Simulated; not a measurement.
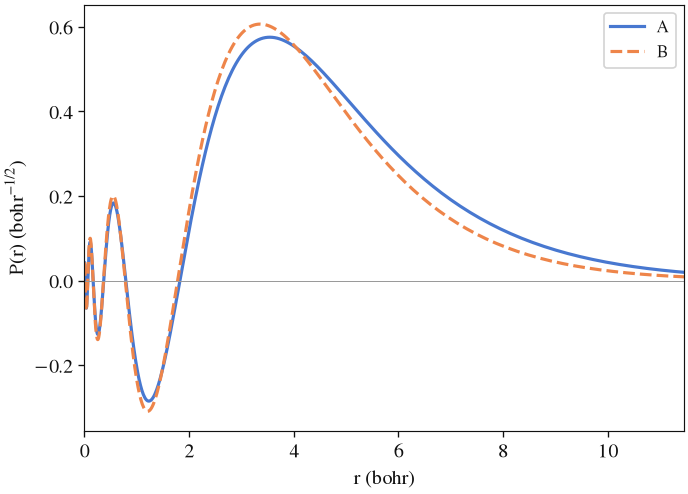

Two nuclei with the same 90 electrons, [Rn] 6d2 7s2 (6d3/2: 2), were computed: Th; Z = 90.5 with 90 electrons. All numbers are computed, not measured: Dirac Kohn-Sham, PBE, spin-unpolarised, spherical densities, point nucleus (the in-house radial solver).

The plot shows P(r) = r R(r) of the 7s orbital in both runs (large components where relativistic).

Question: Which curve belongs to which run?

Answer: A is Th (⟨r⟩ = 4.09 bohr, eigenvalue −4.33 eV); B is Z = 90.5 with 90 electrons (⟨r⟩ = 3.79 bohr, eigenvalue −7.33 eV). The larger nuclear charge pulls the orbital in.

Of two timed runs behind this, the shorter took 0.27 s of wall time and the longer 0.28 s, on one thread (processor not recorded).
